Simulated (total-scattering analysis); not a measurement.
# Structure factor of amorphous InP

600 atoms of amorphous InP at 300 K were simulated by classical molecular dynamics, Vashishta potential (Branicio, Rino, Gan and Tsuzuki, J. Phys.: Condens. Matter 21, 095002 (2009)). The density is 4.59 g/cm³. All curves are averages over 8.4 ps. How it was made: 600 atoms placed at random at 4.6 g/cm³, melted at 2500 K for 8 ps, cooled at 50 K/ps. So fast a quench leaves no time for crystals.

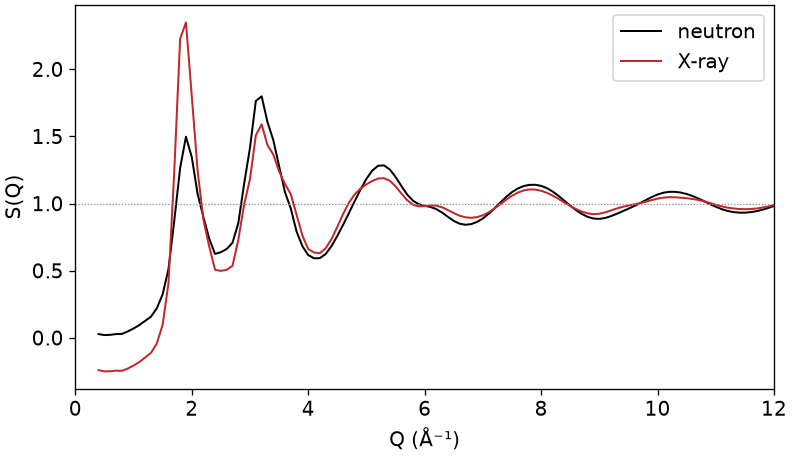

The X-ray curve is highest at Q = 1.86 Å⁻¹ (S ≈ 2.4), the neutron curve at 3.16 Å⁻¹ (S ≈ 1.8). The two differ because they weigh the pairs of atoms differently: In–In counts for 59 % with X-rays (at Q = 0, by the numbers of electrons) and 20 % with neutrons, P–P for 5 % and 31 %. The first clear peak of the X-ray curve, at 1.86 Å⁻¹, stands for a repeat length of 2π/Q = 3.38 Å. Beyond 6 Å⁻¹ the maxima of the X-ray curve follow one another every 2.43 Å⁻¹ or so. Such a ripple comes from one sharp distance of about 2π/2.43 = 2.6 Å: the nearest In–P pairs, 2.58 Å apart. S(Q) may fall below zero in this (Faber–Ziman) form, because a smooth part from the difference between the atoms, ⟨f²⟩ − ⟨f⟩², is taken off first.

Cost of the run (LAMMPS, dynamics of 76142 steps in all, InP, 600 atoms): 93 s of wall time on 1 thread of Intel Xeon Platinum 8488C (Sapphire Rapids), shared host.
